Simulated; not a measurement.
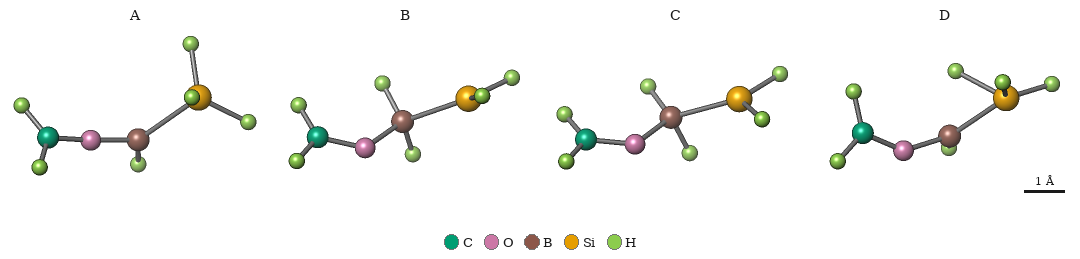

4 geometries from a converged minimum-energy path of CH₆BOSi (charge +1), shuffled. Style: ball-and-stick. Shown from a free direction.

Theory: RKS r2SCAN-D4/6-31G. Run with 5 movable images; climbing image; force threshold 0.05 eV/Å; iteration limit 60; starting path through a guess of the saddle point.

**Which frame is the top of the path?**

D. In order along the path, whose images run from 0 to 6: A (image 1, +0.01 eV), D (image 3, +0.51 eV), B (image 5, +0.27 eV), C (image 6, +0.24 eV). A hydrogen atom shifts from one atom to another. Breaking: H–Si (1.50 → 2.77 Å). Forming: B–H (2.83 → 1.20 Å).

Cost: 8.5 min on 1 thread of Arm Neoverse V2 (shared host), peak memory 0.12 GiB.
